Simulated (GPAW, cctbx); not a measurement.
# Bonding in CaI2 as X-rays see it

Aim: compute the bonding part of the density of CaI2, find which reflections carry it, and see how it biases an ordinary refinement.

The structure was built from the CdI2 structure type, with a starting volume within about 10 % of a database entry's, and then relaxed; it need not be the stable form. All numbers below are calculated.

### 1. Find the equilibrium geometry

The density hangs on the geometry, so cell and atoms are relaxed first, with the symmetry held. The cutoff is set higher than for the density because stress converges slowly with plane waves.

Settings: GPAW 26.7.0, PBE, 570 eV, 4×4×2 k-points (along the axes of the calculation cell), Fermi–Dirac width 0.05 eV, BFGS to 0.03 eV/Å.

```text
cell
1.0
     4.466301655    0.000000000    0.000000000
    -2.233150828    3.867930694    0.000000000
     0.000000000    0.000000000    7.244207120
Ca I
1 2
Direct
0.000000000 0.000000000 0.000000000
0.333333333 0.666666667 0.250000000
0.666666667 0.333333333 0.750000000
```

```console
$ OMP_NUM_THREADS=1 gpaw python run.py > gpaw.log
```

```text
BFGS:    0       -9.951146        0.166496
BFGS:    1       -9.952174        0.157000
BFGS:    2       -9.964897        0.125663
BFGS:    3       -9.965657        0.120815
...
BFGS:   12       -9.975192        0.058280
BFGS:   13       -9.976557        0.030344
BFGS:   14       -9.977336        0.003285
cell  4.5540 4.5540 7.7804  90.00 90.00 120.00
volume 139.738 A^3, largest force 0.000 eV/A, largest stress 0.01 GPa
```

After 14 steps the volume has changed by +11.7 % and the energy by -0.026 eV; the largest stress left is 0.01 GPa. It took 4.3 min on 1 core of Intel(R) Xeon(R) Processor @ 2.80GHz (Skylake/Cascade Lake) (shared host), peak memory 0.25 GiB.

Relaxed structure: P-3m1 (no. 164), a = 4.5540 Å, b = 4.5540 Å, c = 7.7804 Å, α = 90.00°, β = 90.00°, γ = 120.00°.

| atom | mult. | x | y | z |
| --- | --- | --- | --- | --- |
| I1 | 2 | 1/3 | 2/3 | 0.2265 |
| Ca1 | 1 | 0 | 0 | 0 |

### 2. The all-electron density

X-rays see the whole electron density, so the PAW density is rebuilt with its core regions. Subtracting spherical free atoms from the same code cancels the cores and leaves the deformation density Δρ, the part due to bonding.

Settings: PBE, 450 eV, 5×5×3 k-points (along the axes of the calculation cell), Fermi–Dirac width 0.05 eV; primitive cell of 3 atoms.

```console
$ OMP_NUM_THREADS=1 gpaw python run.py > gpaw.log
```

```text
|iter:   1|       0s |   -9.790615 | -0.11 |       |
|iter:   2|       1s |   -9.919134 | -1.16 | -1.35 |
|iter:   3|       3s |   -9.972180 | -2.03 | -1.39 |
...
|iter:   9|      11s |   -9.972381c| -5.35 | -3.58 |
|iter:  10|      13s |   -9.972381c| -6.63 | -4.00 |
|iter:  11|      14s |   -9.972381c| -7.60c| -4.39c|
```

```text
grid (48, 48, 80)  electrons 126.000  moved by bonding 0.549 e
deformation density beyond 0.5 A of the nuclei: max 0.083, min -0.041 e/A^3
atom        x       y       z   Voronoi charge  moment
I 1    0.3333  0.6667  0.2265     -0.100       0.00
I 2    0.6667  0.3333  0.7735     -0.100       0.00
Ca3    0.0000  0.0000  0.0000      0.200       0.00
mean inner potential of superposed free atoms 10.645 V
total magnetic moment 0.000 muB
```

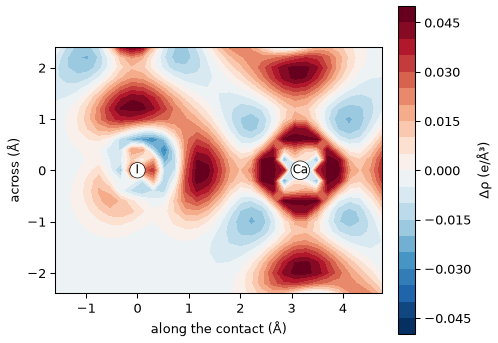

Deformation density in a plane through the shortest contact of the I atom at the origin; red gains electrons, blue loses them.

I gains most (-0.10 e) and Ca loses most (+0.20 e), as electronegativity suggests. Such charges fall far short of formal ones, since overlapping free atoms already put density on their neighbours. Along the shortest contact from the I atom at the map's origin, I–Ca at 3.17 Å, Δρ is +0.03 e/Å³ at the midpoint and highest, +0.08, 2.57 Å from I (points within 0.5 Å of a nucleus left out): little piles up between the atoms. Point values carry grid noise of about 0.01 e/Å³. The run needed 11 iterations, 23 s.

### 3. Structure factors

The Fourier components of Δρ, added to those of the free atoms, give the static X-ray structure factors; the Mott–Bethe relation turns them into the Fourier components V of the potential that fast electrons feel.

```text
static structure factors of the conventional cell: F in electrons, V (Mott-Bethe) in volts
   h  k  l      d  |F| table  |F| free   |F| DFT   change   |V| free  |V| DFT  change %
   0  0  1  7.7804    33.695    33.753    33.832    0.079     3.670    3.513     -4.3
   1  0  0  3.9439    30.888    30.872    30.935    0.064     1.086    1.053     -3.0
   0  0  2  3.8902    73.935    73.940    73.991    0.050     3.707    3.682     -0.7
   1  0  1  3.5178    70.088    70.108    70.258    0.149     3.446    3.386     -1.8
   1  0 -1  3.5178    88.393    88.454    88.644    0.189     5.903    5.827     -1.3
   1  0  2  2.7696    34.574    34.591    34.545   -0.046     2.361    2.373      0.5
   1  0 -2  2.7696    78.564    78.609    78.802    0.193     4.736    4.687     -1.0
   0  0  3  2.5935    22.207    22.231    22.325    0.094     0.711    0.690     -2.9
   1  1  0  2.2770    95.995    96.054    96.000   -0.055     5.093    5.102      0.2
   1  1  1  2.1853    25.461    25.470    25.467   -0.003     1.587    1.587      0.0
   1  0  3  2.1669    94.091    94.148    94.093   -0.054     4.853    4.861      0.2
   1  0 -3  2.1669    32.469    32.500    32.365   -0.134     1.187    1.208      1.7
   2  0  0  1.9719    26.258    26.278    26.280    0.002     0.857    0.857     -0.0
   1  1  2  1.9651    61.924    61.964    61.841   -0.123     2.463    2.478      0.6
```

The largest X-ray change is +0.19 e on 1 0 -2, 0.2 % of |F|. For electrons V goes as (Z − F)/g², so a change of F counts against Z − F, which is small at low angle and wherever the atoms' terms cancel: |V| of 001 moves by -4.3 % (3.67 to 3.51 V) against +0.2 % in |F|. The last three rows still change by up to 0.13 e; the table stops while the angles are still low. The tabulated Hartree–Fock atoms differ from the free DFT atoms by up to 0.06 e, so the choice of reference atom matters too.

### 4. How cheap can the run be?

Cutoff and k-mesh: one is changed at a time, to find what the result needs.

| run | ΔF 1 0 -2 (e) | ΔF 1 0 -1 (e) | ΔF 101 (e) | q(I) (e) | moved (e) | time |
| --- | --- | --- | --- | --- | --- | --- |
| 450 eV 5×5×3 | +0.193 | +0.189 | +0.149 | -0.100 | 0.549 | 23 s |
| 250 eV 5×5×3 | +0.186 | +0.182 | +0.156 | -0.102 | 0.524 | 23 s |
| 350 eV 5×5×3 | +0.192 | +0.189 | +0.150 | -0.100 | 0.545 | 13 s |
| 750 eV 5×5×3 | +0.193 | +0.190 | +0.149 | -0.100 | 0.552 | 59 s |
| 450 eV 2×2×1 | +0.223 | +0.219 | +0.181 | -0.111 | 0.600 | 21 s |
| 450 eV 3×3×2 | +0.198 | +0.194 | +0.154 | -0.102 | 0.557 | 27 s |

Within 0.01 e of the base on all three: 350 eV 5×5×3, 250 eV 5×5×3, 450 eV 3×3×2 and 750 eV 5×5×3. The largest error, 0.032 e, comes with 450 eV 2×2×1. Times are from shared hosts.

### 5. Refining ordinary atoms against data with bonding

Routine crystallography fits spherical atoms. To see the bias, intensities are simulated from tabulated atoms plus the DFT change ΔF, so that bonding alone can misfit (9182 reflections of the full sphere, merged to the counts below, to 0.4 Å, 1.5 % proportional noise plus counting noise, assumed isotropic U as listed, Δρ smeared by the mean U) and refined with cctbx over different ranges.

| range | data | R1 | GooF | U I1 (true 0.0067) | U Ca1 (true 0.0095) | largest shift (Å) | Δρ max, min (e/Å³) |
| --- | --- | --- | --- | --- | --- | --- | --- |
| all data | 923 | 0.0039 | 0.95 | 0.0067 | 0.0095 | 0.0000 | 0.24, -0.31 |
| low resolution, d > 0.84 | 123 | 0.0033 | 1.11 | 0.0067 | 0.0096 | 0.0001 | 0.12, -0.19 |
| high order, d < 0.75 | 762 | 0.0043 | 0.92 | 0.0067 | 0.0095 | 0.0001 | 0.30, -0.20 |
| occupancies free, d > 0.7 | 197 | 0.0032 | 1.04 | 0.0067 | 0.0098 | 0.0001 | 0.13, -0.19 |

With all data GooF is 0.95, so at this noise the bonding hardly shows; the top residual peak, near noise level, lies 2.89 Å from I and 2.96 Å from I. No U is off by more than 3 s.u. at low resolution. With I1 held at 1 and the scale free, the other occupancies refine to Ca1 1.004(0.002), within three s.u. of full.

### 6. Answer

Bonding moves 0.55 e in the primitive cell of CaI2 and changes the structure factors of the conventional cell in the table above by at most 0.19 e (1 0 -2, 0.2 %), and among reflections above 2 % of the strongest by up to 0.4 % (003). The shortest bond, I–Ca, has Δρ = +0.03 e/Å³ at its midpoint. Within 0.01 e of the base on all three: 350 eV 5×5×3, 250 eV 5×5×3, 450 eV 3×3×2 and 750 eV 5×5×3. The largest error, 0.032 e, comes with 450 eV 2×2×1. With all data GooF is 0.95, so at this noise the bonding hardly shows. Limits: static density, frozen cores, no spin–orbit coupling.

[Outputs are excerpts: Python notices, other lines and further rows are left out; steps that failed or that the build refused (PBEsol, TPSS) are not shown.]

[Logs are printed without paths, hosts, clocks, repeated set-up lines and the standing remarks that a program may print on its own settings, such as how far it seeks lower states.]
